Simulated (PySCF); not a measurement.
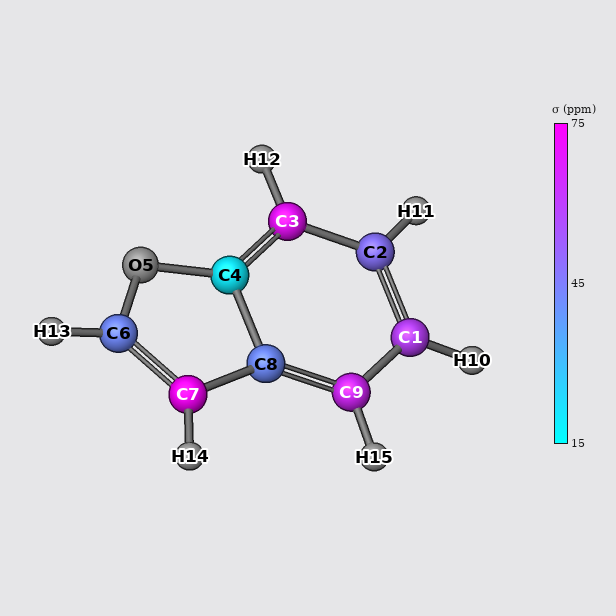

Atoms are coloured by their isotropic NMR shieldings (C only, the others grey). Geometry: a frame of a GFN2-xTB molecular-dynamics simulation, not a minimum. Properties computed with GIAO PBE0/pcSseg-1 NMR shielding, non-relativistic, gas phase (PySCF 2.14.0).

Give the isotropic NMR shieldings of the C atoms atom by atom.

```csv
atom,σ (ppm)
C1,59.6
C2,47.5
C3,71.0
C4,19.2
C6,42.1
C7,74.4
C8,41.5
C9,65.7
```

Run time: the PBE0/pcSseg-1 NMR shielding run behind this (15 atoms in its input) took 26 s on one thread (processor not recorded).
